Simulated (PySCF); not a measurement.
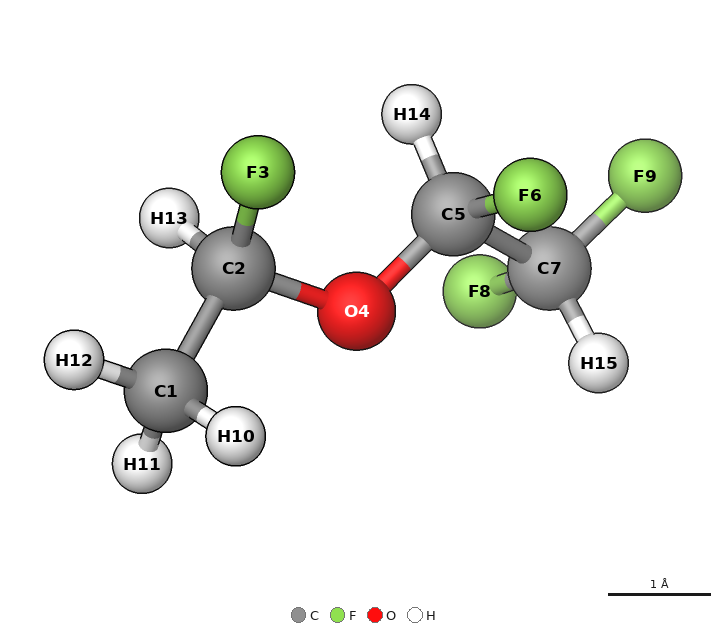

The view is orthographic, and the bar gives the scale. Geometry: an image of a reaction path computed with GFN2-xTB, not a minimum.

Reconstruct the coordinates (Å) as seen: x to the right, y up, z towards the viewer, origin at the mean of the atomic positions.

```xyz
15
C4H6F4O
C   -1.85  -1.07   1.13
C   -1.18   0.14   0.51
F   -0.94   1.09   1.47
O    0.03  -0.28  -0.06
C    0.98   0.68  -0.30
F    1.74   0.87   0.83
C    1.93   0.14  -1.38
F    1.25  -0.08  -2.52
F    2.88   1.06  -1.67
H   -1.16  -1.51   1.85
H   -2.09  -1.78   0.36
H   -2.76  -0.76   1.65
H   -1.82   0.64  -0.24
H    0.57   1.66  -0.57
H    2.42  -0.79  -1.06
```

Run time: the PBE0/pcSseg-1 NMR shielding run behind this (15 atoms in its input) took 23 s (wall time) on one thread of Intel Xeon Platinum 8488C, with a peak memory of 0.9 GiB. The host was shared, so the time is rough.
